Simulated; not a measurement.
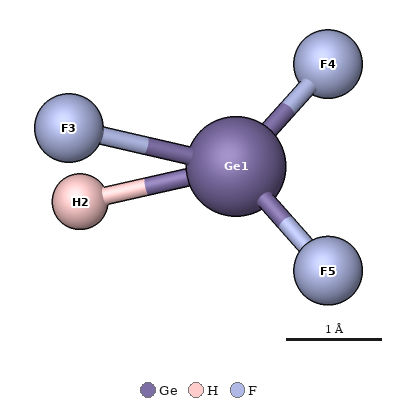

The structure as given in the input (ball-and-stick view, seen at a tilt; atoms are numbered from 1 in the order of the input). Sticks mark near contacts. Bond lengths as drawn: F–Ge 1.68 to 1.88 Å and Ge–H 1.75 Å.

GeHF₃: geometry relaxation

- system: GeHF₃
- method: RKS PBE0-D4/def2-SVP

The input holds or restrains some coordinates. It belongs to a series of runs on one base structure; here: pulled along the bonds that form and break, towards end B. Figures and captions count atoms from 1; the log counts them from 0 in places.

The input
```yaml
crystal:
  periodic: [false, false, false]
  atoms:
    - { symbol: Ge, position_ang: [0.0, 0.0, 0.0] }
    - { symbol: H, position_ang: [0.9646, 0.0, 1.4601] }
    - { symbol: F, position_ang: [1.8114, 0.0, 0.5034] }
    - { symbol: F, position_ang: [-0.7913, 1.3709, -0.5594] }
    - { symbol: F, position_ang: [-0.7913, -1.3709, -0.5594] }
basis:
  gaussian: { orbitals: def2-SVP }
hamiltonian:
  xc: pbe0
  dispersion: d4
relax:
  f_tol: 0.15
  max_steps: 25
  restrain:
    - { distance: [1, 2], at: 0.92, k: 30.0 }
    - { distance: [0, 1], at: 2.75, k: 30.0 }
    - { distance: [0, 2], at: 2.88, k: 30.0 }
```

Launched with:
```bash
dft run input.yaml --threads 1 --pin off --max-ram 2048MiB --backend cpu --events-out ev --progress --plain --runs-dir out
```

The program's output
```
The last accepted step is kept in [file] (removed where the run ends without a failure and the disk answers)
Engine: dft, aarch64-unknown-linux-gnu
Functional definition: PBE0
  parameter a = 0.25
  parameter kappa = 0.804
  parameter beta = 0.06672455060314922
  exchange = (1 - a)*pbe_x(kappa = kappa, mu = beta*pi^2/3) + a*exact_x
  correlation = pbe_c(beta = beta)
812 factors; integrals over basis functions are off by at most 3.3e-4 eV
mean field evaluation 1: about -64651.6664 eV, gradient 5.1e1 eV
mean field evaluation 2: about -64643.7725 eV, gradient 8.9e1 eV
mean field evaluation 4: about -64655.7144 eV, gradient 3.1e0 eV
mean field evaluation 8: about -64655.7437 eV, gradient 6.5e-2 eV
mean field evaluation 16: about -64655.7437 eV, gradient 1.5e-5 eV
mean field -64655.74373755 eV, -2376.0547571178 hartree, gradient 1.3e-5 eV, S^2 0.000000; 0 other end points of the search recorded, 0 dependent functions left out
the calculation of the forces begins
reference -64655.74375934 eV, -2376.0547579187 hartree; 30, 30 occupied and 49, 49 virtual orbitals, 812 factors
relax step   1: F+E_penalty+E_count = -64655.80097951 eV  Δ(F+E_penalty+E_count) = +0.000e0 eV  max|allowed force component| = 4.815e0 eV/Å  E_restraint = 31.91839536 eV  max|allowed force component, restraints' pulls added| = 4.594e1 eV/Å  Δτ_max = 0.0000 Å  (28 SCF iters, accepted)
  distance H 1 - F 2 = 1.2776 Å
  distance Ge 0 - H 1 = 1.7500 Å
  distance Ge 0 - F 2 = 1.8800 Å
these checks for a lower state are left out or cut short: starts, cluster_reference, orbital_swaps, neighbouring_geometries, increment
812 factors; integrals over basis functions are off by at most 4.7e-4 eV
mean field -64655.48132438 eV, -2376.0451136117 hartree, gradient 1.7e-5 eV, S^2 0.000000; 0 other end points of the search recorded, 0 dependent functions left out
the calculation of the forces begins
reference -64655.48134660 eV, -2376.0451144281 hartree; 30, 30 occupied and 49, 49 virtual orbitals, 812 factors
relax step   2: F+E_penalty+E_count = -64655.54175573 eV  Δ(F+E_penalty+E_count) = +2.592e-1 eV  max|allowed force component| = 5.566e0 eV/Å  E_restraint = 15.53814090 eV  max|allowed force component, restraints' pulls added| = 2.925e1 eV/Å  Δτ_max = 0.1962 Å  (36 SCF iters, accepted)
  distance H 1 - F 2 = 1.2387 Å
  distance Ge 0 - H 1 = 2.0831 Å
  distance Ge 0 - F 2 = 2.1804 Å
these checks for a lower state are left out or cut short: starts, cluster_reference, orbital_swaps, neighbouring_geometries, increment
812 factors; integrals over basis functions are off by at most 6.6e-4 eV
mean field evaluation 32: about -64656.0330 eV, gradient 1.3e-4 eV
mean field -64656.03298500 eV, -2376.0653867655 hartree, gradient 1.4e-5 eV, S^2 0.000000; 0 other end points of the search recorded, 0 dependent functions left out
the calculation of the forces begins
reference -64656.03300761 eV, -2376.0653875966 hartree; 30, 30 occupied and 49, 49 virtual orbitals, 812 factors
relax step   3: F+E_penalty+E_count = -64656.09086098 eV  Δ(F+E_penalty+E_count) = -5.491e-1 eV  max|allowed force component| = 5.583e0 eV/Å  E_restraint = 4.64328001 eV  max|allowed force component, restraints' pulls added| = 1.377e1 eV/Å  Δτ_max = 0.1948 Å  (35 SCF iters, accepted)
  distance H 1 - F 2 = 1.0791 Å
  distance Ge 0 - H 1 = 2.3784 Å
  distance Ge 0 - F 2 = 2.4977 Å
these checks for a lower state are left out or cut short: starts, cluster_reference, orbital_swaps, neighbouring_geometries, increment
812 factors; integrals over basis functions are off by at most 9.6e-4 eV
mean field -64657.03802950 eV, -2376.1023214696 hartree, gradient 1.3e-5 eV, S^2 0.000000; 0 other end points of the search recorded, 0 dependent functions left out
the calculation of the forces begins
reference -64657.03805146 eV, -2376.1023222767 hartree; 30, 30 occupied and 49, 49 virtual orbitals, 812 factors
relax step   4: F+E_penalty+E_count = -64657.09311083 eV  Δ(F+E_penalty+E_count) = -1.002e0 eV  max|allowed force component| = 3.695e0 eV/Å  E_restraint = 0.35579193 eV  max|allowed force component, restraints' pulls added| = 6.850e0 eV/Å  Δτ_max = 0.1949 Å  (37 SCF iters, accepted)
  distance H 1 - F 2 = 0.8721 Å
  distance Ge 0 - H 1 = 2.6529 Å
  distance Ge 0 - F 2 = 2.7705 Å
these checks for a lower state are left out or cut short: starts, cluster_reference, orbital_swaps, neighbouring_geometries, increment
812 factors; integrals over basis functions are off by at most 9.6e-4 eV
mean field -64657.89433917 eV, -2376.1337902695 hartree, gradient 1.5e-5 eV, S^2 0.000000; 0 other end points of the search recorded, 0 dependent functions left out
the calculation of the forces begins
reference -64657.89436003 eV, -2376.1337910363 hartree; 30, 30 occupied and 49, 49 virtual orbitals, 812 factors
relax step   5: F+E_penalty+E_count = -64657.94782457 eV  Δ(F+E_penalty+E_count) = -8.547e-1 eV  max|allowed force component| = 1.206e0 eV/Å  E_restraint = 0.02645295 eV  max|allowed force component, restraints' pulls added| = 1.507e0 eV/Å  Δτ_max = 0.1944 Å  (35 SCF iters, accepted)
  distance H 1 - F 2 = 0.9319 Å
  distance Ge 0 - H 1 = 2.7103 Å
  distance Ge 0 - F 2 = 2.8732 Å
these checks for a lower state are left out or cut short: starts, cluster_reference, orbital_swaps, neighbouring_geometries, increment
812 factors; integrals over basis functions are off by at most 9.7e-4 eV
mean field -64658.23103234 eV, -2376.1461635154 hartree, gradient 1.6e-5 eV, S^2 0.000000; 0 other end points of the search recorded, 0 dependent functions left out
the calculation of the forces begins
reference -64658.23105272 eV, -2376.1461642644 hartree; 30, 30 occupied and 49, 49 virtual orbitals, 812 factors
relax step   6: F+E_penalty+E_count = -64658.28491181 eV  Δ(F+E_penalty+E_count) = -3.371e-1 eV  max|allowed force component| = 1.558e0 eV/Å  E_restraint = 0.00494211 eV  max|allowed force component, restraints' pulls added| = 1.626e0 eV/Å  Δτ_max = 0.1951 Å  (35 SCF iters, accepted)
  distance H 1 - F 2 = 0.9365 Å
  distance Ge 0 - H 1 = 2.7452 Å
  distance Ge 0 - F 2 = 2.8740 Å
these checks for a lower state are left out or cut short: starts, cluster_reference, orbital_swaps, neighbouring_geometries, increment
812 factors; integrals over basis functions are off by at most 9.9e-4 eV
mean field evaluation 64: about -64658.4095 eV, gradient 1.7e-1 eV
mean field -64658.41992483 eV, -2376.1531051863 hartree, gradient 2.5e-5 eV, S^2 0.000000; 0 other end points of the search recorded, 0 dependent functions left out
the calculation of the forces begins
reference -64658.41994534 eV, -2376.1531059401 hartree; 30, 30 occupied and 49, 49 virtual orbitals, 812 factors
relax step   7: F+E_penalty+E_count = -64658.47459806 eV  Δ(F+E_penalty+E_count) = -1.897e-1 eV  max|allowed force component| = 3.633e-1 eV/Å  E_restraint = 0.00142936 eV  max|allowed force component, restraints' pulls added| = 3.633e-1 eV/Å  Δτ_max = 0.0995 Å  (29 SCF iters, accepted)
  distance H 1 - F 2 = 0.9234 Å
  distance Ge 0 - H 1 = 2.7569 Å
  distance Ge 0 - F 2 = 2.8740 Å
these checks for a lower state are left out or cut short: starts, cluster_reference, orbital_swaps, neighbouring_geometries, increment
812 factors; integrals over basis functions are off by at most 1.0e-3 eV
mean field -64658.43829285 eV, -2376.1537801987 hartree, gradient 2.7e-5 eV, S^2 0.000000; 0 other end points of the search recorded, 0 dependent functions left out
the calculation of the forces begins
reference -64658.43831325 eV, -2376.1537809484 hartree; 30, 30 occupied and 49, 49 virtual orbitals, 812 factors
relax step   8: F+E_penalty+E_count = -64658.49344137 eV  Δ(F+E_penalty+E_count) = -1.884e-2 eV  max|allowed force component| = 1.869e-1 eV/Å  E_restraint = 0.00116069 eV  max|allowed force component, restraints' pulls added| = 1.869e-1 eV/Å  Δτ_max = 0.0558 Å  (28 SCF iters, accepted)
  distance H 1 - F 2 = 0.9230 Å
  distance Ge 0 - H 1 = 2.7549 Å
  distance Ge 0 - F 2 = 2.8733 Å
these checks for a lower state are left out or cut short: starts, cluster_reference, orbital_swaps, neighbouring_geometries, increment
812 factors; integrals over basis functions are off by at most 1.0e-3 eV
mean field -64658.44835640 eV, -2376.1541500273 hartree, gradient 8.9e-6 eV, S^2 0.000000; 0 other end points of the search recorded, 0 dependent functions left out
the calculation of the forces begins
reference -64658.44837679 eV, -2376.1541507765 hartree; 30, 30 occupied and 49, 49 virtual orbitals, 812 factors
relax step   9: F+E_penalty+E_count = -64658.50433510 eV  Δ(F+E_penalty+E_count) = -1.089e-2 eV  max|allowed force component| = 2.560e-1 eV/Å  E_restraint = 0.00281574 eV  max|allowed force component, restraints' pulls added| = 3.883e-2 eV/Å  Δτ_max = 0.0790 Å  (29 SCF iters, accepted)
  distance H 1 - F 2 = 0.9229 Å
  distance Ge 0 - H 1 = 2.7575 Å
  distance Ge 0 - F 2 = 2.8689 Å
812 factors; integrals over basis functions are off by at most 1.0e-3 eV
mean field evaluation 96: about -64658.4484 eV, gradient 3.4e-3 eV
```

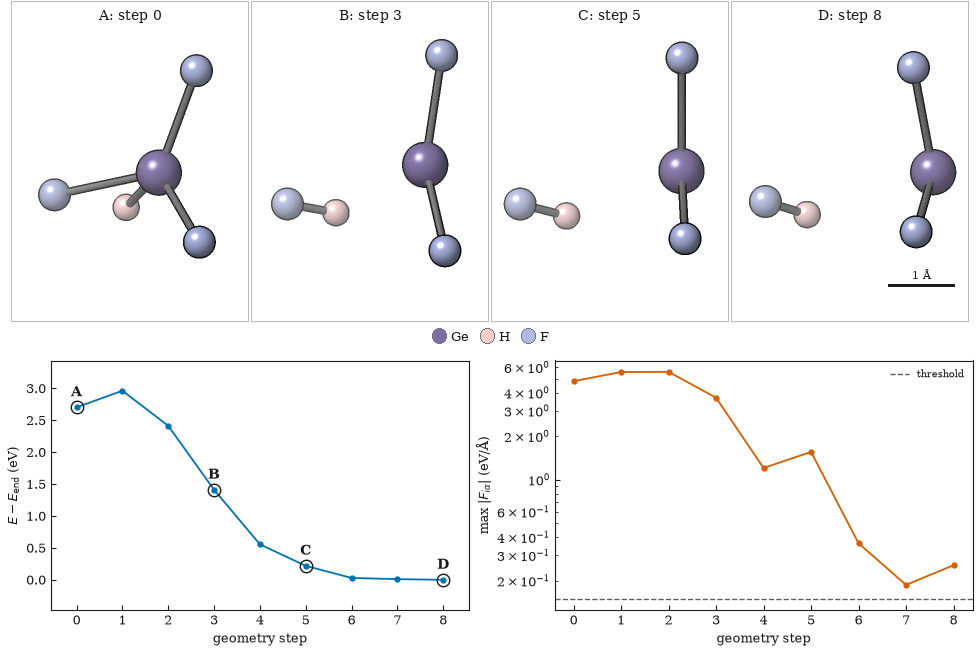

Frames of the restrained relaxation (ball-and-stick view, seen at a tilt) above the curves, on which the letters mark them (the first geometry is step 0 here and step 1 in the log).

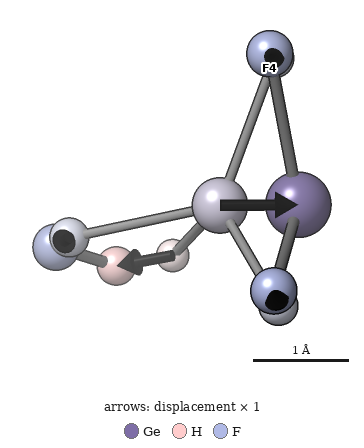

Start (faint) and end (solid) with the displacements as black arrows, at true length (ball-and-stick view, seen at a tilt). The two geometries are laid on each other by the best rigid fit. The largest move after the best rigid fit is that of Ge1, 0.83 Å. By element the largest moves are Ge 0.83 Å, H 0.68 Å, F 0.35 Å. Among the contacts that change: Ge1–H2 1.750 → 2.758 Å, Ge1–F3 1.880 → 2.869 Å, H2–F3 1.278 → 0.923 Å, Ge1–F4 1.679 → 1.745 Å. New bonds form: H2–F3 (1.28 → 0.92 Å). Bonds break: Ge1–F3 (1.88 → 2.87 Å), Ge1–H2 (1.75 → 2.76 Å). Among the angles that change: F4–Ge1–F5 109.5° → 97.6°. Over 8 geometry steps the energy falls by 2.703 eV. Largest force component: 4.8 eV/Å at the start, 0.26 eV/Å at the end. (Atoms are counted from 1 in the order of the input.)

```
mean field -64658.44835640 eV, -2376.1541500273 hartree, gradient 8.9e-6 eV, S^2 0.000000; 1 other end points of the search recorded, 0 dependent functions left out
the calculation of the forces begins
reference -64658.44837679 eV, -2376.1541507765 hartree; 30, 30 occupied and 49, 49 virtual orbitals, 812 factors
Total energy: -64658.50435549 eV, -2376.1562079558 hartree
Atom 0 at    -0.786043     0.000057     0.240523 Å, force     0.123934    -0.000026    -0.009214 eV/Å
Atom 1 at     1.602020    -0.000147     1.619326 Å, force     0.128224    -0.000022     0.166351 eV/Å
Atom 2 at     2.027709     0.000088     0.800461 Å, force    -0.255997     0.000004    -0.131224 eV/Å
Atom 3 at    -0.825179     1.313160    -0.907865 Å, force     0.001916     0.015850    -0.012973 eV/Å
Atom 4 at    -0.825106    -1.313158    -0.907746 Å, force     0.001924    -0.015806    -0.012940 eV/Å
Dipole moment:    -0.038366    -0.000057     0.802908 e Å
```

Trajectory as extended XYZ (Å, eV, eV/Å), 9 frames, from step=1 to step=9
```
5
Properties=species:S:1:pos:R:3:forces:R:3 step=1 energy=-64655.80098
Ge    0.0000    0.0000    0.0000   -0.4950   0.0000   4.8146
H     0.9646    0.0000    1.4601   -1.2895   0.0000  -0.3480
F     1.8114    0.0000    0.5034    3.0045   0.0000  -1.1091
F    -0.7913    1.3709   -0.5594   -0.6100   1.5243  -1.6788
F    -0.7913   -1.3709   -0.5594   -0.6100  -1.5243  -1.6788
5
Properties=species:S:1:pos:R:3:forces:R:3 step=2 energy=-64655.54176
Ge   -0.1686    0.0000   -0.1004    2.9435   0.0000   5.5657
H     1.1099    0.0000    1.5442    1.9229   0.0000  -3.5694
F     1.8996    0.0000    0.5898   -0.5974   0.0000   2.9797
F    -0.8238    1.4100   -0.5945   -2.1345   3.6447  -2.4880
F    -0.8238   -1.4100   -0.5945   -2.1345  -3.6447  -2.4880
5
Properties=species:S:1:pos:R:3:forces:R:3 step=3 energy=-64656.09086
Ge   -0.3417    0.0000   -0.1898    4.4625   0.0000   5.5835
H     1.2751    0.0000    1.5546    3.0034   0.0000  -3.8084
F     1.9781    0.0000    0.7360   -1.9384   0.0000   3.9145
F    -0.8591    1.4625   -0.6281   -2.7638   5.0859  -2.8448
F    -0.8591   -1.4625   -0.6281   -2.7638  -5.0859  -2.8448
5
Properties=species:S:1:pos:R:3:forces:R:3 step=4 energy=-64657.09311
Ge   -0.4882    0.0000   -0.2323    2.5784   0.0000   3.6948
H     1.4700    0.0000    1.5574   -2.4530   0.0000   2.8027
F     2.0411    0.0000    0.8983    2.9098   0.0000  -2.6972
F    -0.9147    1.5620   -0.6894   -1.5176   2.4309  -1.9002
F    -0.9147   -1.5620   -0.6894   -1.5176  -2.4309  -1.9002
5
Properties=species:S:1:pos:R:3:forces:R:3 step=5 energy=-64657.94783
Ge   -0.5715    0.0000   -0.0565    0.0116   0.0000   0.6763
H     1.5482    0.0000    1.6324    0.3510   0.0000  -0.3010
F     2.1349    0.0000    0.9083   -0.2521   0.0000   0.2995
F    -0.9591    1.5854   -0.8198   -0.0553  -1.2064  -0.3374
F    -0.9591   -1.5854   -0.8198   -0.0553   1.2064  -0.3374
5
Properties=species:S:1:pos:R:3:forces:R:3 step=6 energy=-64658.28491
Ge   -0.6333    0.0000    0.1285   -0.5837   0.0000  -1.4966
H     1.6299    0.0000    1.6823    0.4988   0.0000  -0.5092
F     2.1367    0.0000    0.8949   -0.5205   0.0000   0.5031
F    -0.9700    1.4453   -0.9305    0.3027  -1.5580   0.7514
F    -0.9700   -1.4453   -0.9305    0.3027   1.5580   0.7514
5
Properties=species:S:1:pos:R:3:forces:R:3 step=7 energy=-64658.47460
Ge   -0.6759    0.0000    0.1635   -0.1046   0.0000  -0.1559
H     1.6339    0.0000    1.6686    0.0866   0.0000   0.1108
F     2.1083    0.0000    0.8764   -0.1298   0.0000  -0.1209
F    -0.9365    1.3516   -0.9319    0.0739  -0.3633   0.0830
F    -0.9365   -1.3516   -0.9319    0.0739   0.3633   0.0830
5
Properties=species:S:1:pos:R:3:forces:R:3 step=8 energy=-64658.49344
Ge   -0.7185    0.0000    0.1995   -0.0064   0.0000  -0.1256
H     1.6231    0.0000    1.6508    0.0945   0.0000   0.1480
F     2.0804    0.0000    0.8491   -0.1769   0.0000  -0.1439
F    -0.8958    1.3307   -0.9273    0.0444  -0.1869   0.0607
F    -0.8958   -1.3307   -0.9273    0.0444   0.1869   0.0607
5
Properties=species:S:1:pos:R:3:forces:R:3 step=9 energy=-64658.50433
Ge   -0.7860    0.0001    0.2405    0.1239   0.0000  -0.0092
H     1.6020   -0.0001    1.6193    0.1282   0.0000   0.1664
F     2.0277    0.0001    0.8005   -0.2560   0.0000  -0.1312
F    -0.8252    1.3132   -0.9079    0.0019   0.0158  -0.0130
F    -0.8251   -1.3132   -0.9077    0.0019  -0.0158  -0.0129
```

Key numbers

```csv
quantity,value
outcome,converged under the restraints of the input
total energy,−64658.5044 eV
mean-field energy,−64658.4484 eV
"largest force (length of the vector) at the end, held atoms and coordinates included",0.288 eV/Å
hardware,"1 thread of Arm Neoverse V1, 24 GiB of memory available, shared host"
wall time,28 s
peak memory,0.16 GiB
```
